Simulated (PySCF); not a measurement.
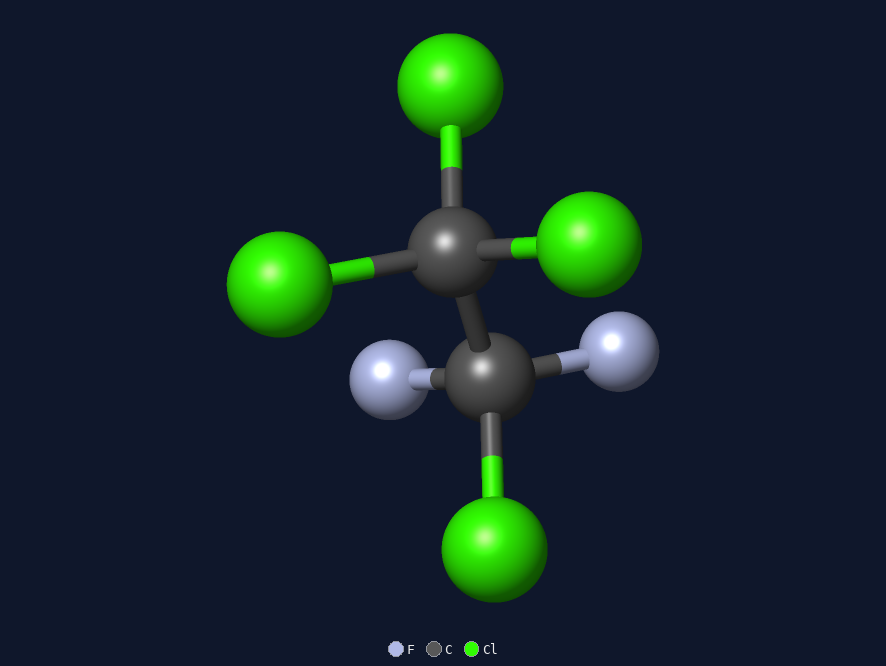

Source: calculation with PySCF.

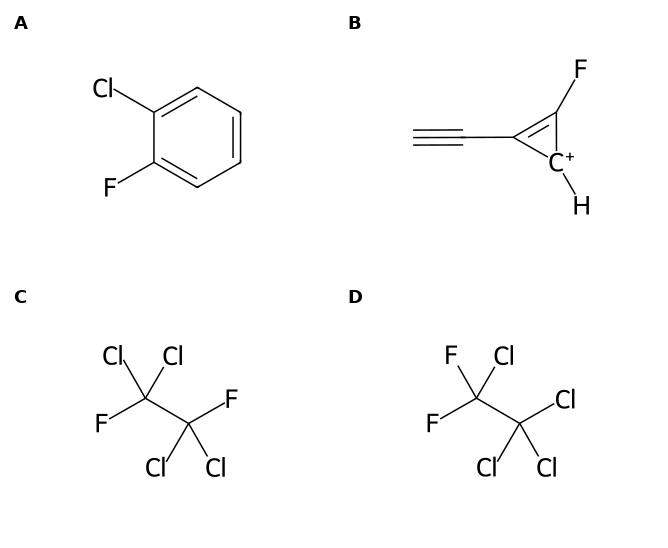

The first picture shows one of the molecules drawn in the second. Which?

D, `FC(F)(Cl)C(Cl)(Cl)Cl`.

Run times: 4 timed runs behind this (inputs of 8 to 12 atoms) took 32 to 64 s of wall time each, on one thread (processor not recorded).
